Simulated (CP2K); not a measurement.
## Near-edge X-ray absorption of azetidine by TDDFT

Where do the core excitations of azetidine lie (C K edge), and which settings decide that?

Program: CP2K 2026.2. Level of theory: linear-response TDDFT with core-valence separation, all-electron GAPW. Results are calculated unless marked as measured.

## 1. The structure

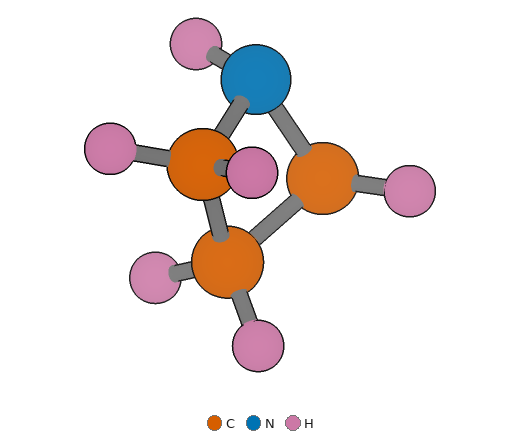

Start, viewed from a free direction; carbon orange, nitrogen blue, hydrogen pink.

Bond lengths: C1–C2 1.535 Å, C2–N3 1.483 Å, C1–C4 1.535 Å, N3–C4 1.483 Å, C1–H5 1.096 Å, C1–H6 1.092 Å, C2–H7 1.096 Å, C2–H8 1.093 Å, N3–H9 1.021 Å, C4–H10 1.093 Å, C4–H11 1.096 Å. Angles: C1–C2–N3 88.3°, C1–C2–H7 114.5°, C1–C2–H8 115.8°, N3–C2–H7 113.4°, N3–C2–H8 114.9°, H7–C2–H8 108.9°, C2–C1–C4 84.8°, C2–C1–H5 114.1°, C2–C1–H6 116.4°, C4–C1–H5 114.1°, C4–C1–H6 116.4°, H5–C1–H6 109.5°, C2–N3–C4 88.5°, C2–N3–H9 112.9°.

## 2. Relaxing the start structure

The start structure is a rough guess, built from the bonding pattern.

The input, run.inp:

```
&GLOBAL
  PROJECT mol
  RUN_TYPE GEO_OPT
  PRINT_LEVEL LOW
  PREFERRED_DIAG_LIBRARY SCALAPACK
&END GLOBAL
&MOTION
  &GEO_OPT
    OPTIMIZER BFGS
    MAX_ITER 60
    MAX_FORCE 6.0E-4
    MAX_DR 6.0E-3
    RMS_DR 3.0E-3
  &END GEO_OPT
&END MOTION
&FORCE_EVAL
  &DFT
    BASIS_SET_FILE_NAME BASIS_MOLOPT_UZH
    POTENTIAL_FILE_NAME POTENTIAL_UZH
    CHARGE 0
    &MGRID
      CUTOFF 320
      REL_CUTOFF 40
    &END MGRID
    &SCF
      EPS_SCF 1.0E-6
      MAX_SCF 60
    &END SCF
    &XC
      &XC_FUNCTIONAL PBE
      &END XC_FUNCTIONAL
    &END XC
  &END DFT
  &SUBSYS
    &CELL
      ABC 11 11 11
      PERIODIC XYZ
    &END CELL
    &TOPOLOGY
      &CENTER_COORDINATES
      &END CENTER_COORDINATES
    &END TOPOLOGY
    &COORD
      C    -0.059900    0.878700   -0.223200
      C     1.053800   -0.168100   -0.078400
      N     0.063500   -1.069900    0.559000
      C    -1.008600   -0.325800   -0.146300
      H    -0.140500    1.566600    0.626300
      H    -0.072700    1.447300   -1.155800
      H     1.442400   -0.551600   -1.028900
      H     1.895100    0.117300    0.559100
      H     0.021700   -0.960300    1.573000
      H    -1.923300   -0.174800    0.433400
      H    -1.271400   -0.759200   -1.118200
    &END COORD
    &KIND C
      BASIS_SET TZV2P-MOLOPT-PBE-GTH-q4
      POTENTIAL GTH-PBE-q4
    &END KIND
    &KIND N
      BASIS_SET TZV2P-MOLOPT-PBE-GTH-q5
      POTENTIAL GTH-PBE-q5
    &END KIND
    &KIND H
      BASIS_SET TZV2P-MOLOPT-PBE-GTH-q1
      POTENTIAL GTH-PBE-q1
    &END KIND
  &END SUBSYS
&END FORCE_EVAL
```

Command:

```
OMP_NUM_THREADS=2 cp2k.psmp -i run.inp -o run.out
```

Numbers of over 12 decimals in the logs are rounded to 6 here.

Log:

```text
 [... set-up and first SCF ...]
    13 DIIS/Diag.  0.95E-06    0.8     0.00000065       -31.1238163988 -1.61E-12
  *** SCF run converged in    13 steps ***
  Electronic density on regular grids:        -23.9999999999        0.0000000001
  Core density on regular grids:               23.9999999983       -0.0000000017
  Total charge density on r-space grids:       -0.0000000016
  Total charge density g-space grids:          -0.0000000016
  Overlap energy of the core charge distribution:               1.79866e-06
[...]
Total charge density on r-space grids:       -0.0000000016
  Total charge density g-space grids:          -0.0000000016
  Overlap energy of the core charge distribution:               1.57253e-06
  Self energy of the core charge distribution:                -74.686783
  Core Hamiltonian energy:                                     23.373546
  Hartree energy:                                              30.474515
  Exchange-correlation energy:                                -10.295282
  Total energy:                                               -31.134003
 ENERGY| Total FORCE_EVAL ( QS ) energy [hartree]            -31.134003
```

The job ended after 8.1 min (2 threads of Arm Neoverse V1, shared host; peak memory 0.75 GiB).

The optimisation converged. Bond lengths (Å): C1–C2 1.548, C1–C4 1.549, C2–N3 1.493, N3–C4 1.493, C–H 1.095 to 1.105, N–H 1.022.

## 3. C K edge, PBEh(45%), aug-cc-pVDZ

One atom of each bonding pattern is excited: C1 (bonded to 2 C and 2 H) and C2 (bonded to C, N and 2 H), counted 2 times.

The input, run.inp:

```
&GLOBAL
  PROJECT mol
  RUN_TYPE ENERGY
  PRINT_LEVEL LOW
  PREFERRED_DIAG_LIBRARY SCALAPACK
&END GLOBAL
&FORCE_EVAL
  &DFT
    BASIS_SET_FILE_NAME EMSL_BASIS_SETS
    POTENTIAL_FILE_NAME POTENTIAL
    AUTO_BASIS RI_XAS MEDIUM
    CHARGE 0
    &MGRID
      CUTOFF 300
      REL_CUTOFF 50
      NGRIDS 5
    &END MGRID
    &QS
      METHOD GAPW
    &END QS
    &POISSON
      PERIODIC NONE
      PSOLVER WAVELET
    &END POISSON
    &SCF
      SCF_GUESS ATOMIC
      EPS_SCF 1.0E-07
      MAX_SCF 60
    &END SCF
    &XC
      &XC_FUNCTIONAL
        &HYB_GGA_XC_PBEH
          _BETA 0.45
        &END HYB_GGA_XC_PBEH
      &END XC_FUNCTIONAL
      &HF
        FRACTION 0.45
        &MEMORY
          MAX_MEMORY 3600
        &END MEMORY
      &END HF
    &END XC
    &XAS_TDP
      &DONOR_STATES
        DEFINE_EXCITED BY_INDEX
        ATOM_LIST 1 2
        STATE_TYPES 1s 1s
        N_SEARCH 4
        LOCALIZE
      &END DONOR_STATES
      TAMM_DANCOFF T
      N_EXCITED 30
      GRID C 150 200
      &KERNEL
        RI_REGION 3
        &XC_FUNCTIONAL
          &HYB_GGA_XC_PBEH
            _BETA 0.45
          &END HYB_GGA_XC_PBEH
        &END XC_FUNCTIONAL
        &EXACT_EXCHANGE
          FRACTION 0.45
        &END EXACT_EXCHANGE
      &END KERNEL
    &END XAS_TDP
    &LOCALIZE
    &END LOCALIZE
  &END DFT
  &SUBSYS
    &CELL
      ABC 12 12 12
      PERIODIC NONE
    &END CELL
    &TOPOLOGY
      &CENTER_COORDINATES
      &END CENTER_COORDINATES
    &END TOPOLOGY
    &COORD
      C    -0.011746    0.824383   -0.539582
      C     1.057426   -0.096874    0.097150
      N     0.030246   -1.176999    0.174050
      C    -1.054257   -0.158474    0.050232
      H    -0.049162    1.864621   -0.200102
      H     0.015079    0.796719   -1.634693
      H     1.943510   -0.352186   -0.501633
      H     1.389895    0.278556    1.081666
      H     0.026113   -1.714278    1.043246
      H    -1.451396    0.197983    1.017491
      H    -1.895707   -0.463450   -0.587823
    &END COORD
    &KIND C
      BASIS_SET aug-cc-pVDZ
      POTENTIAL ALL
    &END KIND
    &KIND N
      BASIS_SET aug-cc-pVDZ
      POTENTIAL ALL
    &END KIND
    &KIND H
      BASIS_SET aug-cc-pVDZ
      POTENTIAL ALL
    &END KIND
  &END SUBSYS
&END FORCE_EVAL
```

Log:

```text
[banner, memory and clock lines left out]
 [... set-up lines ...]
 [... banner ...]
 TOTAL NUMBERS AND MAXIMUM NUMBERS
  Total number of            - Atomic kinds:                                   3
                             - Atoms:                                         11
                             - Shell sets:                                    67
                             - Shells:                                        71
                             - Primitive Cartesian functions:                117
                             - Cartesian basis functions:                    163
                             - Spherical basis functions:                    155
  Maximum angular momentum of the orbital basis functions:                     2
 SCF PARAMETERS         Density guess:                                    ATOMIC
                        max_scf:                                              60
                        max_scf_history:                                       0
                        max_diis:                                              4
                        eps_scf:                                        1.00E-07
                        eps_scf_history:                                0.00E+00
                        eps_diis:                                       1.00E-01
                        eps_eigval:                                     1.00E-05
                        level_shift [a.u.]:                             0.000000
                        Mixing method:                           DIRECT_P_MIXING
                        No outer SCF
 Extrapolation method: initial_guess
 Number of electrons:                                                         32
 Number of occupied orbitals:                                                 16
 Number of molecular orbitals:                                                16
 Number of orbital functions:                                                155
 Number of independent orbital functions:                                    155
 SCF WAVEFUNCTION OPTIMIZATION
  Step     Update method      Time    Convergence         Total energy    Change
     1 P_Mix/Diag. 0.40E+00    9.6     0.51118550      -174.2260312340 -1.74E+02
     2 P_Mix/Diag. 0.40E+00    2.3     0.22608482      -173.5896388357  6.36E-01
     3 P_Mix/Diag. 0.40E+00    2.4     0.15200559      -173.3182289295  2.71E-01
     4 P_Mix/Diag. 0.40E+00    2.3     0.09963255      -173.1974031345  1.21E-01
     5 DIIS/Diag.  0.70E-02    2.3     0.07773528      -173.1404343650  5.70E-02
     6 DIIS/Diag.  0.31E-02    2.3     0.00748573      -173.0777337419  6.27E-02
     7 DIIS/Diag.  0.92E-02    2.3     0.01132383      -173.0775913249  1.42E-04
     8 DIIS/Diag.  0.37E-03    2.3     0.00063991      -173.0777519216 -1.61E-04
     9 DIIS/Diag.  0.15E-03    2.3     0.00008880      -173.0777523778 -4.56E-07
    10 DIIS/Diag.  0.73E-05    2.3     0.00001581      -173.0777524055 -2.77E-08
    11 DIIS/Diag.  0.35E-05    2.4     0.00000325      -173.0777524059 -3.93E-10
    12 DIIS/Diag.  0.40E-05    2.3     0.00000174      -173.0777524059 -1.43E-11
    13 DIIS/Diag.  0.99E-06    2.3     0.00000033      -173.0777524059 -7.11E-12
    14 DIIS/Diag.  0.23E-06    2.3     0.00000016      -173.0777524059 -8.53E-13
    15 DIIS/Diag.  0.12E-06    2.4     0.00000006      -173.0777524059  0.00E+00
  *** SCF run converged in    15 steps ***
  Electronic density on regular grids:        -24.4877276354        7.5122723646
  Core density on regular grids:               32.0000000000       -0.0000000000
  Hard and soft densities (Lebedev):         -167.2556936389     -159.7434210934
  Total Rho_soft + Rho1_hard - Rho1_soft      -32.0000001808
  Total charge density (r-space):              -0.0000001808
  Total Rho_soft + Rho0_soft (g-space):        -0.0000002324
  Overlap energy of the core charge distribution:               4.33333e-06
  Self energy of the core charge distribution:               -145.011134
  Core Hamiltonian energy:                                    -25.892055
  Hartree energy:                                              56.088011
  Exchange-correlation energy:                                 -6.266901
  Hartree-Fock Exchange energy:                               -11.085593
  GAPW| Exc from hard and soft atomic rho1:                    -8.266898
  GAPW| local Eh = 1 center integrals:                        -32.643188
  Total energy:                                              -173.077752
  !===========================================================================!
  !                              XAS TDP                                      !
  !    Starting TDDFPT driven X-rays absorption spectroscopy calculations     !
  !===========================================================================!
  # Create and initialize the XAS_TDP environment
 LOCALIZE| The spread relative to a set of orbitals is computed
 LOCALIZE| Orbitals to be localized: Those with index between          1 and        4
 LOCALIZE| Spread defined by the Berry phase operator
 LOCALIZE| Optimal unitary transformation generated by Jacobi algorithm
  XAS_TDP| Reference calculation: Restricted Closed-Shell Kohn-Sham
  XAS_TDP| Tamm-Dancoff Approximation (TDA): On
  XAS_TDP| Transition Dipole Representation: VELOCITY
  XAS_TDP| EPS_PGF_XAS: 1.0E-05 (= EPS_PGF_ORB)
  XAS_TDP| EPS_FILTER: 1.0E-10
  XAS_TDP| Radial Grid(s) Info: Kind,  na,  nr
                                   C, 150, 200
  XAS_TDP| RI Region's Radius:  3.00 Ang
  XAS_TDP| XC Kernel Functional(s) used for the kernel:
 [... set-up lines ...]
  XAS_TDP| Exact Exchange Kernel: Yes
  EXACT_EXCHANGE| Scale: 0.450
  EXACT_EXCHANGE| Potential : Coulomb
  EXACT_EXCHANGE| EPS_SCREENING: 1.0E-08
  XAS_TDP| Overlap matrix occupation:  1.00
  # Localizing core orbitals for better identification
    Spread Functional     sum_in -w_i ln(|z_in|^2)    sum_in w_i(1-|z_in|^2)
                          sum_in w_i(1-|z_in|^2)/n
    Initial Spread (Berry) :                 0.3726439884        0.3721912524
                                             0.0930478131
    Localization by iterative Jacobi rotation
    Localization  for spin   1 converged in      2 iterations
    Spread Functional     sum_in -w_i ln(|z_in|^2)    sum_in w_i(1-|z_in|^2)
                          sum_in w_i(1-|z_in|^2)/n
    Total Spread (Berry) :                   0.3660370684        0.3656015609
                                             0.0914003902
  # Diagonalize localized MOs wrt the KS matrix in the subspace of each excited
    atom for better donor state identification.
  # Assign the relevant subset of the    4  lowest energy MOs to excited atoms
                    Associated    Associated        Distance to   MO spread (Ang^2)
  Spin  MO index    atom index     atom kind    MO center (Ang)   -w_i ln(|z_ij|^2)
     1         3             2             C          4.940E-05           2.755E-02
     1         4             1             C          2.283E-05           2.756E-02
  # Integrating the xc kernel on the atomic grids ...
      Excited atom, natoms in RI_REGION:
                 1                   11
                 2                   10
  # Computing the RI 3-center Coulomb integrals ...
  # Computing the RI 3-center Exchange integrals for batch    1(/   1) of 2 atoms of kind: C
  # Start of calculations for donor state of type 1s for atom   1 of kind C
    The following localized MO(s) have been associated with the donor state(s)
    based on the overlap with the components of a minimal STO basis:
                                             Spin   MO index     overlap(sum)
                                                1          4          0.99156
    The next best overlap for spin 1 is 0.00000 for MO with index    1
    Mulliken population analysis retricted to the associated MO(s) yields:
                                                  Spin  MO index     charge
                                                     1         4      0.991
    Calculations done:
    First singlet XAS excitation energy (eV):                283.823244
  # Start of calculations for donor state of type 1s for atom   2 of kind C
    The following localized MO(s) have been associated with the donor state(s)
    based on the overlap with the components of a minimal STO basis:
                                             Spin   MO index     overlap(sum)
                                                1          3          0.99342
    The next best overlap for spin 1 is 0.00000 for MO with index    1
    Mulliken population analysis retricted to the associated MO(s) yields:
                                                  Spin  MO index     charge
                                                     1         3      0.993
    Calculations done:
    First singlet XAS excitation energy (eV):                284.334660
  !===========================================================================!
  !     End of TDDFPT driven X-rays absorption spectroscopy calculations      !
  !===========================================================================!
 ENERGY| Total FORCE_EVAL ( QS ) energy [hartree]           -173.077752
```

Wall time 52 s (2 threads); peak memory 1.4 GiB; 91 s of CPU time.

155 basis functions. The leading line of an atom is its first one with 35 % of the strongest within 2.5 eV of its lowest line over the strength cut. The first lines with a strength over 0.0015, states within 0.01 eV together:

```tsv
atom	energy (eV)	states	strength, one atom
C1 (bonded to 2 C and 2 H)	283.82	1	0.0071
	284.25	1	0.0143
	284.46	1	0.0098
	284.54	1	0.0040
	285.51	1	0.0061
	285.67	1	0.0022
	285.85	1	0.0046
C2 (bonded to C, N and 2 H), 2 alike	284.33	1	0.0127
	284.70	1	0.0158
	284.96	1	0.0178
	286.18	1	0.0093
	286.31	1	0.0031
	286.34	1	0.0073
	286.52	1	0.0021
```

On this uncorrected scale the thresholds (GW2X ionisation energy less its shift, from the run below) lie at C1 285.8 and C2 286.4 eV; lines above them are discretised continuum.

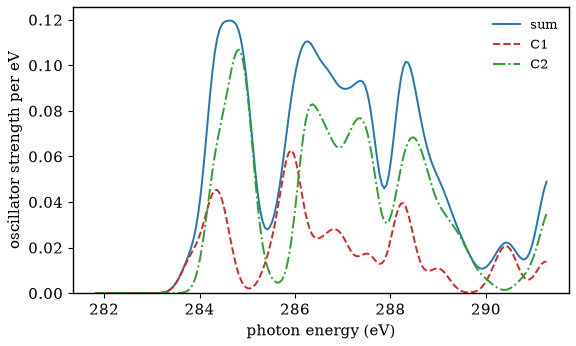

The C K spectrum of all atoms, Gaussian full width 0.5 eV.

## 4. GW2X correction, C K edge

Changed: GW2X switched on. The orbitals of the earlier run with this functional and basis are copied in, so most of the SCF is skipped.

run.inp, as its differences from that of step 3:

```diff
@@ -25,3 +25,3 @@
     &SCF
-      SCF_GUESS ATOMIC
+      SCF_GUESS RESTART
       EPS_SCF 1.0E-07
@@ -64,2 +64,4 @@
       &END KERNEL
+      &GW2X
+      &END GW2X
     &END XAS_TDP
```

Log:

```text
 [... SCF ...]
 Total energy:                                              -173.077752
 [...]
  # Start of calculations for donor state of type 1s for atom   1 of kind C
    The following localized MO(s) have been associated with the donor state(s)
    based on the overlap with the components of a minimal STO basis:
                                             Spin   MO index     overlap(sum)
                                                1          4          0.99156
    The next best overlap for spin 1 is 0.00000 for MO with index    1
    Mulliken population analysis retricted to the associated MO(s) yields:
                                                  Spin  MO index     charge
                                                     1         4      0.991
    - GW2X correction for donor MO with spin  1 and MO index    4:
                             iteration                convergence (eV)
                                     1                       11.599202
                                     2                        1.453023
                                     3                        0.010890
                                     4                        0.000001
      Final GW2X shift for this donor MO (eV):   6.027661
    Calculations done:
    First singlet XAS excitation energy (eV):                289.850908
    Ionization potentials for XPS (GW2X):                    291.789150
  # Start of calculations for donor state of type 1s for atom   2 of kind C
    The following localized MO(s) have been associated with the donor state(s)
    based on the overlap with the components of a minimal STO basis:
                                             Spin   MO index     overlap(sum)
                                                1          3          0.99342
    The next best overlap for spin 1 is 0.00000 for MO with index    1
    Mulliken population analysis retricted to the associated MO(s) yields:
                                                  Spin  MO index     charge
                                                     1         3      0.993
    - GW2X correction for donor MO with spin  1 and MO index    3:
                             iteration                convergence (eV)
                                     1                       11.584179
                                     2                        1.441645
                                     3                        0.010677
                                     4                        0.000001
      Final GW2X shift for this donor MO (eV):   6.049675
    Calculations done:
    First singlet XAS excitation energy (eV):                290.384337
    Ionization potentials for XPS (GW2X):                    292.474302
  !===========================================================================!
  !     End of TDDFPT driven X-rays absorption spectroscopy calculations      !
  !===========================================================================!
 ENERGY| Total FORCE_EVAL ( QS ) energy [hartree]           -172.093012
```

Run time: 22 s. Hardware: 2 threads; peak memory 1.5 GiB.

The closing ENERGY line (-172.093 Ha) differs from the SCF total energy (-173.078 Ha); it is printed after the GW2X step and isn't used here.

Against PBEh(45%) in aug-cc-pVDZ, the leading lines move by +6.02 eV (C1, to 290.27) and +6.05 eV (C2, to 290.38).

```tsv
atom	GW2X shift (eV)	core ionisation energy (eV)	leading line (eV)	term value (eV)
C1	6.03	291.79	290.27	1.52
C2	6.05	292.47	290.38	2.09
```

(Continued in part 2 of 2.)

[Banner, clock and machine lines of the logs are left out without a mark of their own.]

[Logs are printed without paths, hosts, clocks, repeated set-up lines and the standing remarks that a program may print on its own settings, such as how far it seeks lower states.]

[Hosts, paths, dates, database ids (printed as entryN), source tags and the programs' standing remarks are cut or masked in the printed files.]
